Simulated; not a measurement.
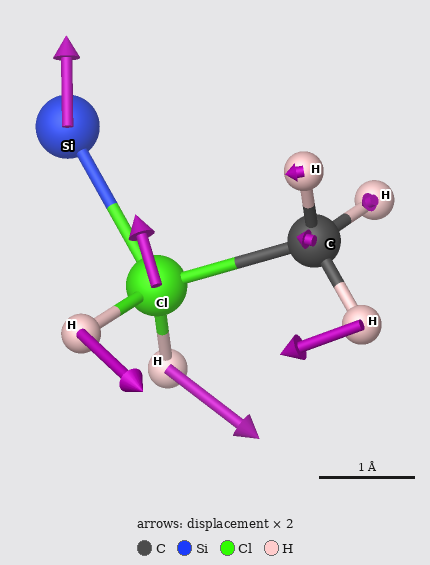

This is a relaxation of CH$_{5}$ClSi. The starting structure is drawn; purple arrows show the displacements, magnified 2 times. The two geometries are superimposed by the best rigid fit.

Style: ball-and-stick. Shown at a tilt.

Theory: RKS PBE-D4/def2-SVP.

The input:
```yaml
crystal:
  periodic: [false, false, false]
  atoms:
    - {symbol: C, position_ang: [-0.612048, 0.785387, -0.172981]}
    - {symbol: Si, position_ang: [1.888048, -0.363915, 1.471107]}
    - {symbol: Cl, position_ang: [0.439656, -0.728789, 0.049345]}
    - {symbol: H, position_ang: [-1.381260, 0.598876, -0.927632]}
    - {symbol: H, position_ang: [-0.006517, 1.632718, -0.500579]}
    - {symbol: H, position_ang: [-1.105778, 1.054797, 0.762754]}
    - {symbol: H, position_ang: [1.066773, -1.057603, -1.076490]}
    - {symbol: H, position_ang: [-0.278396, -1.764137, 0.475204]}
basis:
  gaussian: {orbitals: def2-SVP}
hamiltonian: {xc: pbe, dispersion: d4}
relax: {f_tol: 0.03, max_steps: 250}
```

Run as
```bash
dft run in.yaml --threads 2 --pin off --events-out ev --progress --plain --max-ram 4352MiB
```

Q: Describe the change and its energy.

A: The largest moves after the best rigid fit, 0.62 Å, are those of H7 and H8. By element the largest moves are H 0.62 Å, Si 0.49 Å, Cl 0.41 Å, C 0.11 Å. Among the contacts that change: Cl3–H7 1.330 → 1.935 Å, Si2–Cl3 2.062 → 2.095 Å, C1–H4 1.094 → 1.110 Å, C1–Cl3 1.857 → 1.846 Å. Bonds break: Cl3–H7 (1.33 → 1.94 Å), Cl3–H8 (1.33 → 1.94 Å). Among the angles between lasting bonds that change: Cl3–C1–H4 110.0° → 100.3°, C1–Cl3–Si2 109.6° → 116.8°, H4–C1–H5 108.4° → 115.0°. Over 16 accepted moves (17 points after the start) the energy falls by 381.1 kJ/mol. Largest force component: 7.2 eV/Å at the start, 0.02 eV/Å at the end. The line search rejected the trial step at point 6 of the run, counted from 0.

Timing: the run behind this (8 atoms in its input) took 26 s of wall time on 2 threads of Arm Neoverse V1. The host was shared, and the program was a development build.
